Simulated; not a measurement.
# Simulated scanning tunnelling microscopy of 2 layers of NaCl on Ag(100)

Constant-current images of 2 layers of NaCl on Ag(100), simulated with PBE-D3(BJ), 16 × 16 k-points in the plane, at a sample bias of −0.4 V and +0.4 V. Heights count from the topmost atom.

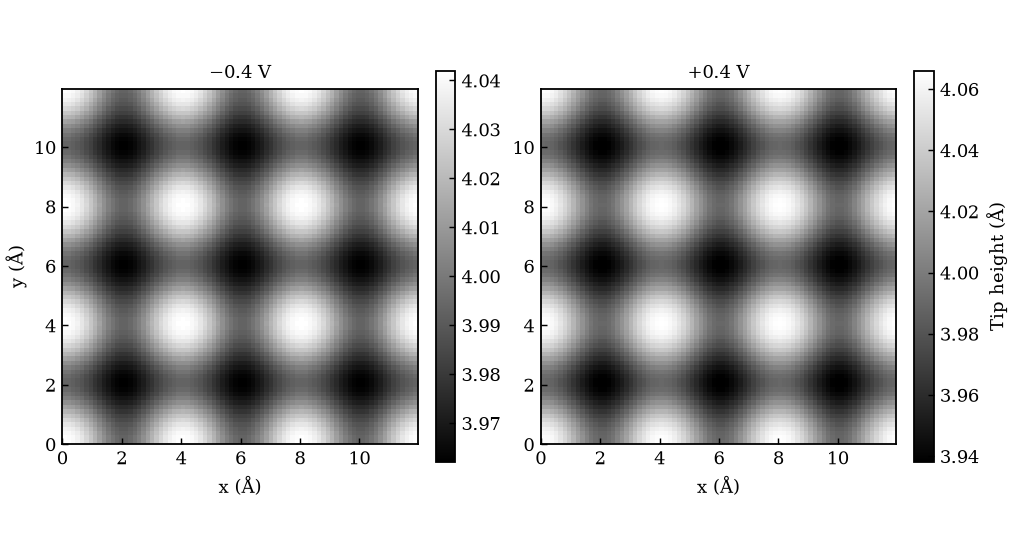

At −0.4 V, where electrons tunnel out of filled states of the sample, the tip stands highest over a Cl atom of the outermost layer, and its height varies by 0.08 Å. At +0.4 V, where electrons tunnel into empty states of the sample, the tip stands highest over a Cl atom of the outermost layer, and its height varies by 0.13 Å. Both polarities show the maximum at the same kind of site. The images rest on the density of states at the tip's centre (Tersoff–Hamann), without a real tip's shape or forces.

Cost of the run (SCF and DOS, PBE-D3(BJ), NaAg4Cl, 12 atoms, k-mesh 16×16×1, cutoff 420 eV): 93 s of wall time on 4 threads of AMD EPYC 7B13 (Zen 3), shared host.
